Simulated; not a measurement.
# States layer by layer in 1T-IrSe₂ bilayer

The density of states of 1T-IrSe₂ bilayer, projected onto the atoms of each layer (PBE-D3(BJ), 18 × 18 k-points in the plane). Symbols along the top name the layers, the dashed line is the Fermi level. The brightest or darkest 1 % of values share one colour.

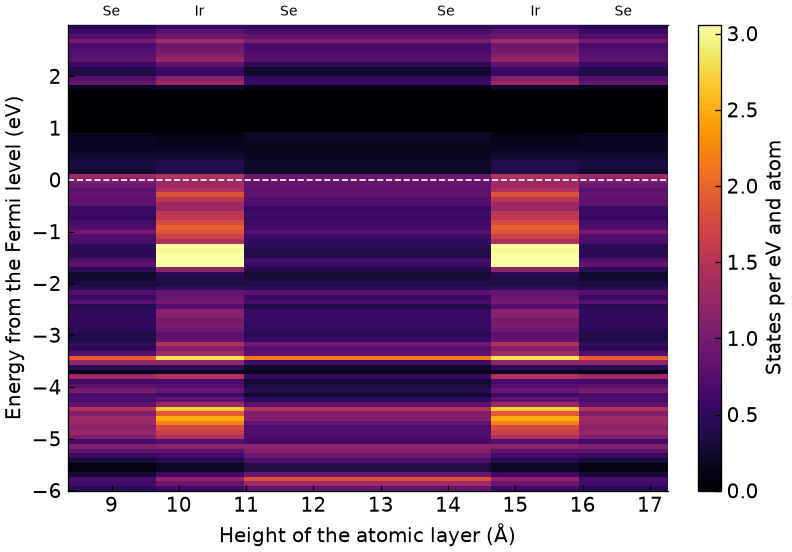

Within 1 eV of the Fermi level the Ir layers at 10.3 and 15.3 Å have the most states, 0.94 per eV and atom, and the Se layers at 11.6 and 14.0 Å the fewest, 0.48. Only some of the empty bands were computed, so the map stops below the last of them and may lack states near its top. Spin–orbit coupling is left out. Whether such a sheet can be made isn't tested here.

Measured cost: 38 s on 4 threads of Arm Neoverse V2, shared host (SCF, bands and DOS, PBE-D3(BJ), IrSe2, 6 atoms, k-mesh 18×18×1, cutoff 420 eV).
